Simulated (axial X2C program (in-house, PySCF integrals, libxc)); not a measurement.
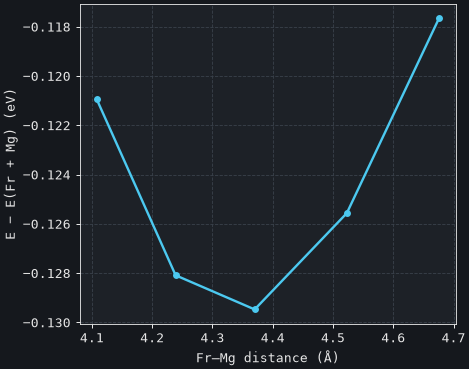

Figure 1. Energy at 5 bond lengths, for one set of occupations held fixed; the line joins the points. A polynomial of degree 3 through 5 points gives rₑ = 4.339 Å, ωₑ = 58.21 cm⁻¹ and Bₑ = 0.04135 cm⁻¹. The minimum lies 0.13 eV below Fr + Mg, each computed as one determinant at the same level.

## Run report: FrMg, relativistic diatomic calculation

FrMg, single determinant with Ω = 1/2. Computed at this level: PBE0, two-component X2C with atomic mean-field Coulomb and Gaunt terms, Fr dyall-cv3z, Mg dyall-cv3z (cores contracted) (axial X2C program (in-house, PySCF integrals, libxc)).

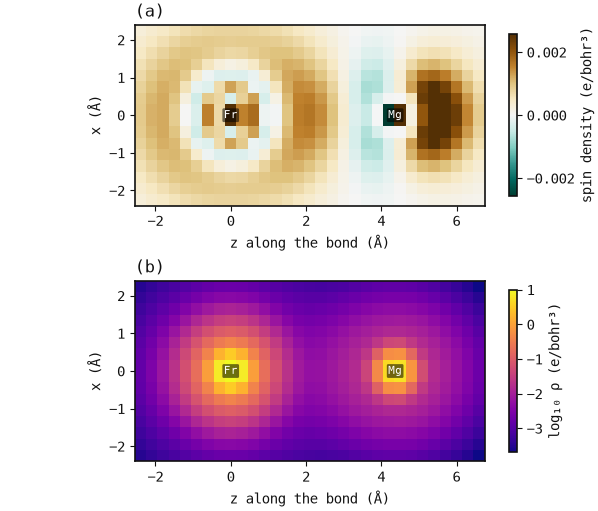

Figure 2. (a) spin density; (b) electron density on a logarithmic scale, in a plane that holds the axis, at 4.37 Å, on points 0.3 Å apart (one half computed, the other mirrored); the structure near the nuclei is finer than these points.

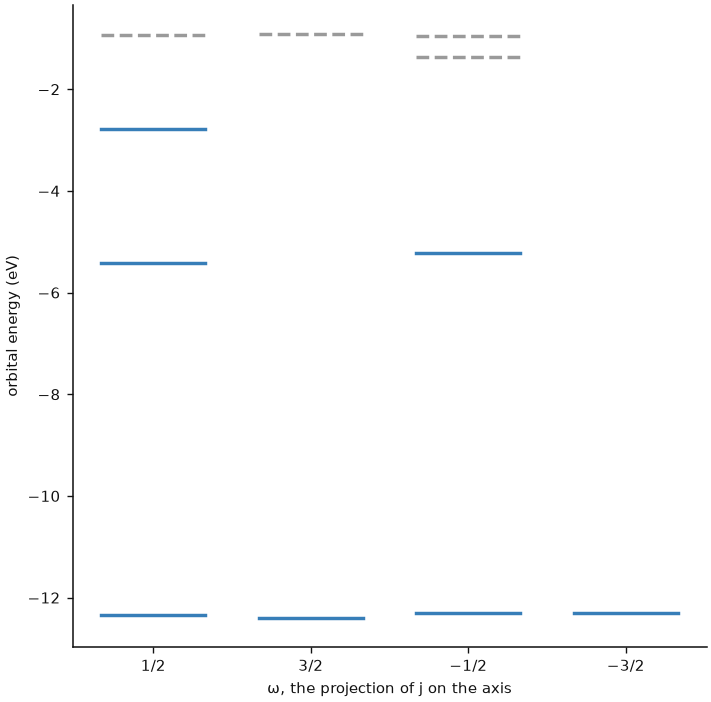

Figure 3. Orbital energies near the frontier at 4.37 Å, filled (solid) and empty (dashed). The highest filled spinor (1/2; 68 % Fr s, 26 % Mg p) lies at −2.78 eV, the lowest empty one (−1/2; 65 % Fr s, 30 % Mg p) at −1.37 eV.

Input and output of the run follow.

## Input
```
{"zs": [87, 12], "q": 0, "bas": ["dyall-cv3z", "dyall-cv3z"], "levels": ["PBE0", "HF", "TPSSh"], "cc": true, "r0": 3.62, "thr": -2.0, "nmax": 90, "npts": 10, "nst": 2, "ntry": 6}
```

The line is the task of a batch: nuclear charges, charge, bases, the levels to run, a first guess of the distance and further settings. This report covers PBE0 with spin-orbit coupling. The log is that of the reference distance 4.37 Å, started from orbitals converged before.

Launched within a batch (the task file carries these settings):
```bash
python <driver script> task.json out
```

## Output
```
two-component X2C + atomic mean field  PBE0
basis functions 265  fitting functions 1234  grid points 5088
iter        total energy     max residual
   1     -24480.873457163     3.54e-05
   2     -24480.873457163     1.19e-06
converged
one-electron -33576.29368829  Coulomb 9449.27641547  exact exchange -112.07062995  xc functional -343.21288579  nuclear repulsion 126.42128334  atomic mean-field constant -24.99395194
```

## The points of the curve

```csv
R (Å),E (hartree),"dipole (D; origin at the first atom, positive when the second is positive)",highest filled (eV),lowest empty (eV)
4.108,−24480.873143,−2.07,−2.76,−1.34
4.239,−24480.873406,−2.08,−2.77,−1.36
4.370,−24480.873457,−2.07,−2.78,−1.37
4.523,−24480.873314,−2.03,−2.79,−1.38
4.676,−24480.873023,−1.97,−2.79,−1.39
```

## Results in brief

- outcome: converged
- bond length rₑ: 4.339 Å
- ωₑ: 58.21 cm⁻¹
- energy at the minimum: −24480.87346 hartree
- depth below the fragments: 0.13 eV
- hardware: 1 thread of Intel Xeon @ 2.50GHz (Skylake/Cascade Lake), 16 GiB of memory available, shared host
- wall time: 10 s
- peak memory: 0.83 GiB

## Remarks

Caveats: 5 of the 10 points asked for were kept.
